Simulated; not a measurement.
# WO₃− (doublet): energies up the ladder

Aim: energies up the ladder, for WO₃− (doublet), with the cost of each level. Charge -1. Spin multiplicity 2.

Computed with an electronic-structure code (the levels named in each step, unless a step's input says otherwise).

**1. Starting point**

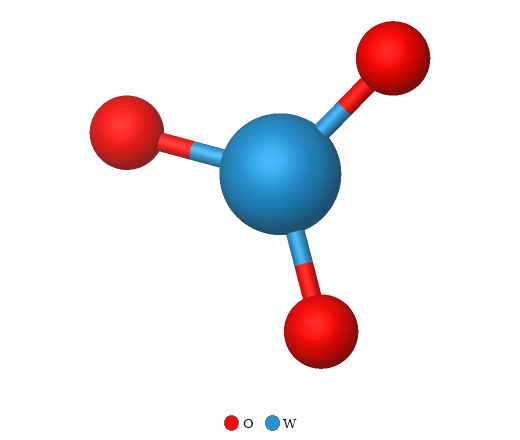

The starting structure, seen from a chosen angle (oxygen red, tungsten blue).

As a file:

```xyz
4

O    -0.1879    1.7073   -0.0244
W     0.0000    0.0000   -0.0001
O     1.5726   -0.6911    0.0043
O    -1.3847   -1.0163    0.0202
```

**2. A rough first relaxation, PBE-D4/def2-SVPD**

The input, input.yaml:

```yaml
crystal:
  periodic: [false, false, false]
  atoms:
    - { symbol: O, position_ang: [-0.1879, 1.70727, -0.02439] }
    - { symbol: W, position_ang: [1.0e-05, 1.0e-05, -9.0e-05] }
    - { symbol: O, position_ang: [1.57261, -0.69107, 0.00432] }
    - { symbol: O, position_ang: [-1.38473, -1.01627, 0.02018] }
magnetization:
  spin_polarized: true
  initial_magnetization: 1
total_charge: -1
basis:
  gaussian: { orbitals: def2-SVPD }
hamiltonian:
  xc: pbe
  dispersion: d4
relax:
  f_tol: 0.03
  max_steps: 200
```

Run with:

```sh
$ dft run input.yaml --threads 4 --pin off --max-ram 10240MiB --backend cpu --events-out ev --progress --plain --runs-dir out
```

The program printed, cut to the lines that bear on the results:

```text
Warning: RAYON_NUM_THREADS=4 ignored (pool sized by the plan → 4); use --threads N
[...]
Functional definition: PBE
[...]
871 factors; their error is unknown
[...]
mean field -7962.58596505 eV, -292.6196369808 hartree, gradient 1.5e-5 eV, S^2 0.756402; 0 other end points of the search recorded, 0 dependent functions left out
[...]
reference -7962.58600373 eV, -292.6196384025 hartree; 20, 19 occupied and 84, 85 virtual orbitals, 871 factors
relax step   1: F+E_penalty+E_count = -7962.68977338 eV  Δ(F+E_penalty+E_count) = +0.000e0 eV  max|allowed force component| = 3.807e0 eV/Å  Δτ_max = 0.0000 Å  (32 SCF iters, accepted)
[...]
relax step   4: F+E_penalty+E_count = -7963.17741189 eV  Δ(F+E_penalty+E_count) = -8.634e-2 eV  max|allowed force component| = 2.586e-1 eV/Å  Δτ_max = 0.0888 Å  (44 SCF iters, accepted)
[...]
relax step   5: F+E_penalty+E_count = -7963.18894948 eV  Δ(F+E_penalty+E_count) = -1.154e-2 eV  max|allowed force component| = 1.460e-2 eV/Å  Δτ_max = 0.0458 Å  (40 SCF iters, accepted)
871 factors; their error is unknown
[...]
mean field -7963.08654188 eV, -292.6380328402 hartree, gradient 1.6e-5 eV, S^2 0.755223; 1 other end points of the search recorded, 0 dependent functions left out
[...]
reference -7963.08657985 eV, -292.6380342355 hartree; 20, 19 occupied and 84, 85 virtual orbitals, 871 factors
Total energy: -7963.18898744 eV, -292.6417976452 hartree
Atom 0 at    -0.187328     1.707670     0.087402 Å, force     0.000611    -0.005314     0.005085 eV/Å
Atom 1 at    -0.001261    -0.004932    -0.335421 Å, force     0.000032    -0.001003    -0.014600 eV/Å
Atom 2 at     1.571861    -0.688910     0.116096 Å, force    -0.004894     0.002656     0.004782 eV/Å
Atom 3 at    -1.383283    -1.013888     0.131943 Å, force     0.004250     0.003661     0.004733 eV/Å
Dipole moment:    -0.001537    -0.006012    -0.409871 e Å
```

It took 4.5 s on 4 threads of AMD EPYC 9R45 (Zen 5), shared host; peak memory 0.23 GiB.

Relaxation path:

| step | energy from step 1 (eV) | largest force component (eV/Å) |
| --- | --- | --- |
| 1 | 0.0000 | 3.8073 |
| 2 | -0.3662 | 0.1014 |
| 3 | -0.4013 | 1.0942 |
| 4 | -0.4876 | 0.2586 |
| 5 | -0.4992 | 0.0146 |

Step 1 is the start.

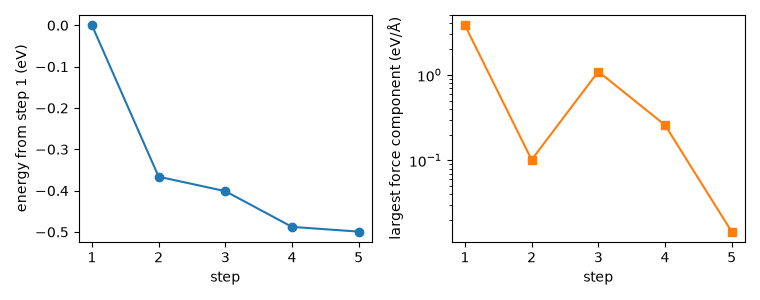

Energy and largest force along the relaxation.

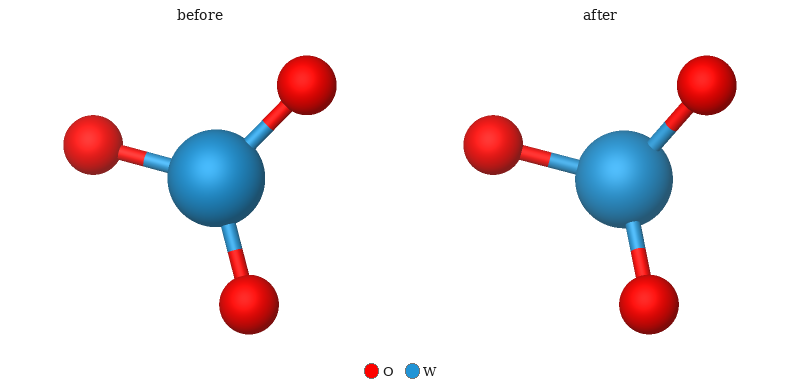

The structure before (left) and after (right) the relaxation, drawn at the same scale.

Before: Bond lengths: O1–W2 1.718 Å, W2–O3 1.718 Å, W2–O4 1.718 Å. Angles: O1–W2–O3 120.0°, O1–W2–O4 120.0°, O3–W2–O4 120.0°.

After: Bond lengths: O1–W2 1.774 Å, W2–O3 1.774 Å, W2–O4 1.774 Å. Angles: O1–W2–O3 113.9°, O1–W2–O4 113.9°, O3–W2–O4 113.9°.

**3. Relaxation, PBE0-D4/def2-TZVPPD**

The input, input.yaml:

```yaml
crystal:
  periodic: [false, false, false]
  atoms:
    - { symbol: O, position_ang: [-0.18732819, 1.70767007, 0.08740248] }
    - { symbol: W, position_ang: [-0.00126055, -0.00493194, -0.33542132] }
    - { symbol: O, position_ang: [1.5718613, -0.68891025, 0.11609579] }
    - { symbol: O, position_ang: [-1.38328255, -1.01388788, 0.13194305] }
magnetization:
  spin_polarized: true
  initial_magnetization: 1
total_charge: -1
basis:
  gaussian: { orbitals: def2-TZVPPD.json }
hamiltonian:
  xc: pbe0
  dispersion: d4
relax:
  f_tol: 0.002
  max_steps: 150
```

Run with:

```sh
$ dft run input.yaml --threads 4 --pin off --max-ram 10240MiB --backend cpu --events-out ev --progress --plain --runs-dir out
```

The program printed, cut to the lines that bear on the results:

```text
Warning: RAYON_NUM_THREADS=4 ignored (pool sized by the plan → 4); use --threads N
[...]
Functional definition: PBE0
[...]
979 factors; their error is unknown
[...]
mean field -7968.12487250 eV, -292.8231880752 hartree, gradient 3.3e-5 eV, S^2 0.758775; 0 other end points of the search recorded, 0 dependent functions left out
[...]
reference -7968.12491222 eV, -292.8231895352 hartree; 20, 19 occupied and 159, 160 virtual orbitals, 979 factors
relax step   1: F+E_penalty+E_count = -7968.21107971 eV  Δ(F+E_penalty+E_count) = +0.000e0 eV  max|allowed force component| = 1.488e0 eV/Å  Δτ_max = 0.0000 Å  (39 SCF iters, accepted)
[...]
relax step   4: F+E_penalty+E_count = -7968.27802607 eV  Δ(F+E_penalty+E_count) = -2.334e-3 eV  max|allowed force component| = 1.284e-2 eV/Å  Δτ_max = 0.0243 Å  (45 SCF iters, accepted)
[...]
relax step   5: F+E_penalty+E_count = -7968.27804082 eV  Δ(F+E_penalty+E_count) = -1.475e-5 eV  max|allowed force component| = 2.105e-4 eV/Å  Δτ_max = 0.0016 Å  (44 SCF iters, accepted)
979 factors; their error is unknown
[...]
mean field -7968.19112451 eV, -292.8256227919 hartree, gradient 2.7e-5 eV, S^2 0.758433; 1 other end points of the search recorded, 0 dependent functions left out
[...]
reference -7968.19116371 eV, -292.8256242325 hartree; 20, 19 occupied and 159, 160 virtual orbitals, 979 factors
Total energy: -7968.27808002 eV, -292.8288183478 hartree
Atom 0 at    -0.186223     1.696863     0.071889 Å, force     0.000002    -0.000022    -0.000071 eV/Å
Atom 1 at    -0.001083    -0.004256    -0.288421 Å, force    -0.000000     0.000010     0.000210 eV/Å
Atom 2 at     1.562093    -0.684848     0.100401 Å, force     0.000012     0.000007    -0.000070 eV/Å
Atom 3 at    -1.374797    -1.007818     0.116150 Å, force    -0.000014     0.000004    -0.000070 eV/Å
Dipole moment:    -0.001399    -0.005492    -0.373504 e Å
```

Run time: 10 s. Hardware: 4 threads of AMD EPYC 9R45 (Zen 5), shared host; peak memory 0.48 GiB.

Step by step:

```
step  E - E(step 1) (eV)  largest force component (eV/Å)
   1              0.0000                          1.4881
   2             -0.0563                          0.2916
   3             -0.0646                          0.1480
   4             -0.0669                          0.0128
   5             -0.0670                          0.0002
```

Step 1 is the start.

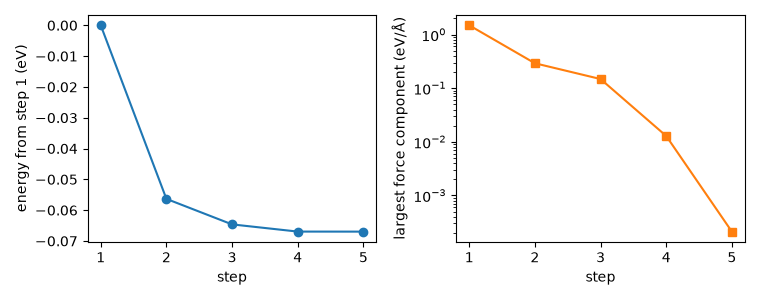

Energy and largest force along the relaxation.

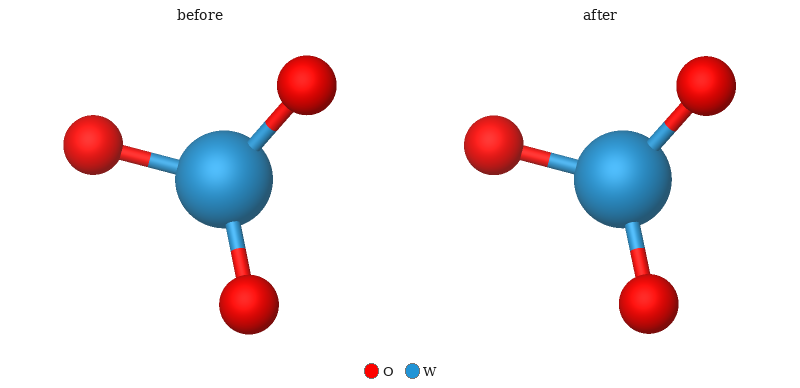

Before and after, at one scale.

Before: Bond lengths: O1–W2 1.774 Å, W2–O3 1.774 Å, W2–O4 1.774 Å. Angles: O1–W2–O3 113.9°, O1–W2–O4 113.9°, O3–W2–O4 113.9°.

After: Bond lengths: O1–W2 1.749 Å, W2–O3 1.749 Å, W2–O4 1.749 Å. Angles: O1–W2–O3 115.3°, O1–W2–O4 115.3°, O3–W2–O4 115.3°.

**4. Frequencies, PBE0-D4/def2-TZVPPD**

The input, input.yaml:

```yaml
crystal:
  periodic: [false, false, false]
  atoms:
    - { symbol: O, position_ang: [-0.1862229, 1.69686276, 0.07188939] }
    - { symbol: W, position_ang: [-0.00108282, -0.00425615, -0.28842085] }
    - { symbol: O, position_ang: [1.56209306, -0.68484816, 0.10040104] }
    - { symbol: O, position_ang: [-1.37479733, -1.00781846, 0.11615042] }
magnetization:
  spin_polarized: true
  initial_magnetization: 1
total_charge: -1
basis:
  gaussian: { orbitals: def2-TZVPPD.json }
hamiltonian:
  xc: pbe0
  dispersion: d4
phonons: {}
```

Run with:

```sh
$ dft run input.yaml --threads 4 --pin off --max-ram 10240MiB --backend cpu --events-out ev --progress --plain --runs-dir out
```

The program printed, cut to the lines that bear on the results:

```text
Warning: RAYON_NUM_THREADS=4 ignored (pool sized by the plan → 4); use --threads N
[...]
[... 1 set-up line as earlier in the session ...]
[...]
979 factors; their error is unknown
[...]
mean field -7968.19112451 eV, -292.8256227919 hartree, gradient 3.2e-5 eV, S^2 0.758433; 0 other end points of the search recorded, 0 dependent functions left out
[...]
reference -7968.19116371 eV, -292.8256242324 hartree; 20, 19 occupied and 159, 160 virtual orbitals, 979 factors
[...]
979 factors; their error is unknown
mean field -7968.19095274 eV, -292.8256164795 hartree, gradient 2.4e-6 eV, S^2 0.758395; 0 other end points of the search recorded, 0 dependent functions left out
[...]
reference -7968.19099195 eV, -292.8256179205 hartree; 20, 19 occupied and 159, 160 virtual orbitals, 979 factors
[...]
979 factors; their error is unknown
[...]
reference -7968.19115707 eV, -292.8256239884 hartree; 20, 19 occupied and 159, 160 virtual orbitals, 979 factors
[...]
979 factors; their error is unknown
mean field -7968.19111023 eV, -292.8256222672 hartree, gradient 2.5e-6 eV, S^2 0.758436; 0 other end points of the search recorded, 0 dependent functions left out
[...]
reference -7968.19114942 eV, -292.8256237073 hartree; 20, 19 occupied and 159, 160 virtual orbitals, 979 factors
Total energy: -7968.27808002 eV, -292.8288183477 hartree
Atom 0 at    -0.186223     1.696863     0.071889 Å, force     0.000002    -0.000023    -0.000071 eV/Å
Atom 1 at    -0.001083    -0.004256    -0.288421 Å, force    -0.000000     0.000012     0.000209 eV/Å
Atom 2 at     1.562093    -0.684848     0.100401 Å, force     0.000012     0.000007    -0.000069 eV/Å
Atom 3 at    -1.374797    -1.007818     0.116150 Å, force    -0.000014     0.000004    -0.000069 eV/Å
Dipole moment:    -0.001399    -0.005491    -0.373504 e Å
Vibrations: 162.81 306.71 306.75 909.51 909.52 979.84 cm⁻¹, zero-point energy 0.221630 eV
```

It took 15 s on 4 threads of AMD EPYC 9R45 (Zen 5), shared host; peak memory 0.47 GiB.

Harmonic frequencies (cm⁻¹; negative: imaginary): 163, 307, 307, 910, 910, 980.

**5. Single point, PBE-D4/def2-TZVPPD**

Changes to input.yaml since step 4:

```diff
@@ -14,4 +14,3 @@
 hamiltonian:
-  xc: pbe0
+  xc: pbe
   dispersion: d4
-phonons: {}
```

Run with:

```sh
$ dft run input.yaml --threads 4 --pin off --max-ram 10240MiB --backend cpu --events-out ev --progress --plain --runs-dir out
```

The program printed:

```text
Warning: RAYON_NUM_THREADS=4 ignored (pool sized by the plan → 4); use --threads N
Engine: dft, x86_64-unknown-linux-gnu
[... 1 set-up line as earlier in the session ...]
  parameter kappa = 0.804
  parameter beta = 0.06672455060314922
  exchange = pbe_x(kappa = kappa, mu = beta*pi^2/3)
  correlation = pbe_c(beta = beta)
898 factors; their error is unknown
mean field evaluation 1: about -7959.3161 eV, gradient 5.6e1 eV
mean field evaluation 2: about -7755.2547 eV, gradient 2.3e2 eV
mean field evaluation 4: about -7970.2813 eV, gradient 8.8e0 eV
mean field evaluation 8: about -7970.6387 eV, gradient 3.3e-1 eV
mean field evaluation 16: about -7970.6300 eV, gradient 2.1e-4 eV
mean field -7970.62998061 eV, -292.9152491003 hartree, gradient 1.4e-5 eV, S^2 0.755462; 0 other end points of the search recorded, 0 dependent functions left out
reference -7970.63003204 eV, -292.9152509905 hartree; 20, 19 occupied and 159, 160 virtual orbitals, 898 factors
Total energy: -7970.73334196 eV, -292.9190475601 hartree
```

Wall time 1 s (4 threads of AMD EPYC 9R45 (Zen 5), shared host); peak memory 0.26 GiB.

**6. Single point, r2SCAN-D4/def2-TZVPPD**

Changes to input.yaml since step 5:

```diff
@@ -14,3 +14,3 @@
 hamiltonian:
-  xc: pbe
+  xc: r2scan
   dispersion: d4
```

Run with:

```sh
$ dft run input.yaml --threads 4 --pin off --max-ram 10240MiB --backend cpu --events-out ev --progress --plain --runs-dir out
```

The program printed:

```text
Warning: RAYON_NUM_THREADS=4 ignored (pool sized by the plan → 4); use --threads N
[... 1 set-up line as earlier in the session ...]
Functional definition: r2SCAN
  parameter k0 = 0.174
  parameter k1 = 0.065
  parameter a1 = 4.9479
  exchange = r2scan_x(k0 = k0, k1 = k1, a1 = a1)
  correlation = r2scan_c
898 factors; their error is unknown
mean field evaluation 1: about -7962.6635 eV, gradient 5.5e1 eV
mean field evaluation 2: about -7785.9716 eV, gradient 2.1e2 eV
mean field evaluation 4: about -7973.3425 eV, gradient 7.0e0 eV
mean field evaluation 8: about -7973.5612 eV, gradient 1.9e-1 eV
mean field evaluation 16: about -7973.5544 eV, gradient 7.6e-4 eV
mean field -7973.55440090 eV, -293.0227195639 hartree, gradient 7.4e-5 eV, S^2 0.758642; 0 other end points of the search recorded, 0 dependent functions left out
reference -7973.55442946 eV, -293.0227206133 hartree; 20, 19 occupied and 159, 160 virtual orbitals, 898 factors
Total energy: -7973.57686206 eV, -293.0235449963 hartree
```

Run time: 2.1 s. Hardware: 4 threads of AMD EPYC 9R45 (Zen 5), shared host; peak memory 0.33 GiB.

**7. Single point, B3LYP-D4/def2-TZVPPD**

Changes to input.yaml since step 6:

```diff
@@ -14,3 +14,3 @@
 hamiltonian:
-  xc: r2scan
+  xc: { name: B3LYP }
   dispersion: d4
```

Run with:

```sh
$ dft run input.yaml --threads 4 --pin off --max-ram 10240MiB --backend cpu --events-out ev --progress --plain --runs-dir out
```

The program printed:

```text
Warning: RAYON_NUM_THREADS=4 ignored (pool sized by the plan → 4); use --threads N
[... 1 set-up line as earlier in the session ...]
Functional definition: B3LYP
  parameter a0 = 0.2
  parameter ax = 0.72
  parameter ac = 0.81
  exchange = (1 - a0 - ax)*slater_x + ax*b88_x + a0*exact_x
  correlation = (1 - ac)*vwn_rpa_c + ac*lyp_c
969 factors; their error is unknown
mean field evaluation 1: about -7963.4927 eV, gradient 5.8e1 eV
mean field evaluation 2: about -7806.0246 eV, gradient 2.1e2 eV
mean field evaluation 4: about -7975.6020 eV, gradient 5.7e0 eV
mean field evaluation 8: about -7975.7410 eV, gradient 2.0e-1 eV
mean field evaluation 16: about -7975.7694 eV, gradient 3.1e-4 eV
mean field -7975.76941282 eV, -293.1041197505 hartree, gradient 2.3e-5 eV, S^2 0.754451; 0 other end points of the search recorded, 0 dependent functions left out
reference -7975.76965134 eV, -293.1041285158 hartree; 20, 19 occupied and 159, 160 virtual orbitals, 969 factors
Total energy: -7975.93922396 eV, -293.1103601948 hartree
```

It took 1.6 s on 4 threads of AMD EPYC 9R45 (Zen 5), shared host; peak memory 0.46 GiB.

**8. Single point, wB97M-V/def2-TZVPPD**

Changes to input.yaml since step 7:

```diff
@@ -14,3 +14,2 @@
 hamiltonian:
-  xc: { name: B3LYP }
-  dispersion: d4
+  xc: { name: wB97M-V }
```

Run with:

```sh
$ dft run input.yaml --threads 4 --pin off --max-ram 10240MiB --backend cpu --events-out ev --progress --plain --runs-dir out
```

The program printed, cut to the lines that bear on the results:

```text
Warning: RAYON_NUM_THREADS=4 ignored (pool sized by the plan → 4); use --threads N
[...]
Functional definition: wB97M-V
[...]
  gx(w, u) = 1 - cx + cx01*u + cx10*w
  gss(w, u) = css00 + css04*u^4 + css10*w + css20*w^2 + css43*w^4*u^3
  gos(w, u) = cos00 + cos10*w + (cos20 + cos21*u)*w^2 + (cos60 + cos61*u)*w^6
[...]
      + integral(e_c_pw_mod_opposite_spin*gos(b97_w_opposite, b97_u_opposite)) + vv10(b, c)
901 factors; their error is unknown
236 factors; integrals over basis functions are off by at most 3.0e-5 eV
[...]
mean field -7970.88887435 eV, -292.9247632699 hartree, gradient 3.1e-5 eV, S^2 0.755576; 0 other end points of the search recorded, 0 dependent functions left out
reference -7970.88893052 eV, -292.9247653340 hartree; 20, 19 occupied and 159, 160 virtual orbitals, 901 factors
Total energy: -7970.88893052 eV, -292.9247653340 hartree
```

Wall time 9.6 s (4 threads of AMD EPYC 9R45 (Zen 5), shared host); peak memory 0.77 GiB.

**9. Single point, B2PLYP/def2-TZVPPD**

Changes to input.yaml since step 8:

```diff
@@ -14,2 +14,2 @@
 hamiltonian:
-  xc: { name: wB97M-V }
+  xc: { name: B2PLYP }
```

Run with:

```sh
$ dft run input.yaml --threads 4 --pin off --max-ram 10240MiB --backend cpu --events-out ev --progress --plain --runs-dir out
```

The program printed, cut to the lines that bear on the results:

```text
Warning: RAYON_NUM_THREADS=4 ignored (pool sized by the plan → 4); use --threads N
[...]
Functional definition: B2PLYP
[...]
1140 factors; integrals over basis functions are off by at most 6.6e-4 eV
[...]
mean field -7957.36807569 eV, -292.4278830839 hartree, gradient 9.0e-6 eV, S^2 0.761288; 0 other end points of the search recorded, 0 dependent functions left out
3 core orbitals not correlated: weight in the atoms' cores, before any rotation towards them, 1.000 or more for the frozen orbitals, at most 0.000 for the correlated occupied ones
reference -7957.36822658 eV, -292.4278886290 hartree; 17, 16 occupied and 159, 160 virtual orbitals, 1140 factors
second order -41.67198284 eV of doubles, -0.00000000 eV of singles
Total energy: -7968.61966195 eV, -292.8413712523 hartree
```

Run time: 2.5 s. Hardware: 4 threads of AMD EPYC 9R45 (Zen 5), shared host; peak memory 0.63 GiB.

**10. Single point, LDA/def2-TZVPPD**

Changes to input.yaml since step 9:

```diff
@@ -14,2 +14,2 @@
 hamiltonian:
-  xc: { name: B2PLYP }
+  xc: lda
```

Run with:

```sh
$ dft run input.yaml --threads 4 --pin off --max-ram 10240MiB --backend cpu --events-out ev --progress --plain --runs-dir out
```

The program printed:

```text
Warning: RAYON_NUM_THREADS=4 ignored (pool sized by the plan → 4); use --threads N
[... 1 set-up line as earlier in the session ...]
Functional definition: SPW92
  exchange = slater_x
  correlation = pw_c
898 factors; their error is unknown
mean field evaluation 1: about -7918.6090 eV, gradient 5.5e1 eV
mean field evaluation 2: about -7718.3942 eV, gradient 2.3e2 eV
mean field evaluation 4: about -7929.2441 eV, gradient 8.3e0 eV
mean field evaluation 8: about -7929.5514 eV, gradient 3.2e-1 eV
mean field evaluation 16: about -7929.5439 eV, gradient 8.7e-5 eV
mean field -7929.54388042 eV, -291.4053627677 hartree, gradient 5.1e-5 eV, S^2 0.753839; 0 other end points of the search recorded, 0 dependent functions left out
reference -7929.54392719 eV, -291.4053644862 hartree; 20, 19 occupied and 159, 160 virtual orbitals, 898 factors
Total energy: -7929.54392719 eV, -291.4053644862 hartree
```

It took 0.56 s on 4 threads of AMD EPYC 9R45 (Zen 5), shared host; peak memory 0.24 GiB.

**11. Single point, PBE0-D4/def2-SVPD**

Changes to input.yaml since step 10:

```diff
@@ -12,4 +12,5 @@
 basis:
-  gaussian: { orbitals: def2-TZVPPD.json }
+  gaussian: { orbitals: def2-SVPD }
 hamiltonian:
-  xc: lda
+  xc: pbe0
+  dispersion: d4
```

Run with:

```sh
$ dft run input.yaml --threads 4 --pin off --max-ram 10240MiB --backend cpu --events-out ev --progress --plain --runs-dir out
```

The program printed:

```text
Warning: RAYON_NUM_THREADS=4 ignored (pool sized by the plan → 4); use --threads N
[... 2 set-up lines as earlier in the session ...]
  parameter a = 0.25
[... 2 set-up lines as earlier in the session ...]
  exchange = (1 - a)*pbe_x(kappa = kappa, mu = beta*pi^2/3) + a*exact_x
[... 1 set-up line as earlier in the session ...]
911 factors; their error is unknown
mean field evaluation 1: about -7948.9443 eV, gradient 5.3e1 eV
mean field evaluation 2: about -7821.3175 eV, gradient 1.8e2 eV
mean field evaluation 4: about -7960.3219 eV, gradient 3.5e0 eV
mean field evaluation 8: about -7960.3805 eV, gradient 1.9e-1 eV
mean field evaluation 16: about -7960.4530 eV, gradient 8.4e-4 eV
mean field -7960.45297396 eV, -292.5412510043 hartree, gradient 2.7e-5 eV, S^2 0.757989; 0 other end points of the search recorded, 0 dependent functions left out
reference -7960.45300256 eV, -292.5412520551 hartree; 20, 19 occupied and 84, 85 virtual orbitals, 911 factors
Total energy: -7960.53991886 eV, -292.5444461704 hartree
```

Wall time 0.74 s (4 threads of AMD EPYC 9R45 (Zen 5), shared host); peak memory 0.25 GiB.

**12. Single point, PBE-D4/def2-SVPD**

Changes to input.yaml since step 11:

```diff
@@ -14,3 +14,3 @@
 hamiltonian:
-  xc: pbe0
+  xc: pbe
   dispersion: d4
```

Run with:

```sh
$ dft run input.yaml --threads 4 --pin off --max-ram 10240MiB --backend cpu --events-out ev --progress --plain --runs-dir out
```

The program printed, cut to the lines that bear on the results:

```text
Warning: RAYON_NUM_THREADS=4 ignored (pool sized by the plan → 4); use --threads N
[... 6 set-up lines as earlier in the session ...]
871 factors; their error is unknown
mean field evaluation 1: about -7950.7616 eV, gradient 5.6e1 eV
mean field evaluation 2: about -7745.4911 eV, gradient 2.2e2 eV
mean field evaluation 4: about -7962.8021 eV, gradient 7.4e0 eV
mean field evaluation 8: about -7963.0708 eV, gradient 1.7e-1 eV
mean field evaluation 16: about -7963.0210 eV, gradient 3.1e-3 eV
mean field -7963.02104345 eV, -292.6356258171 hartree, gradient 1.4e-5 eV, S^2 0.755115; 0 other end points of the search recorded, 0 dependent functions left out
reference -7963.02108109 eV, -292.6356272006 hartree; 20, 19 occupied and 84, 85 virtual orbitals, 871 factors
Total energy: -7963.12439102 eV, -292.6394237702 hartree
```

It took 0.6 s on 4 threads of AMD EPYC 9R45 (Zen 5), shared host; peak memory 0.18 GiB.

(Part 1 of 2 ends here.)
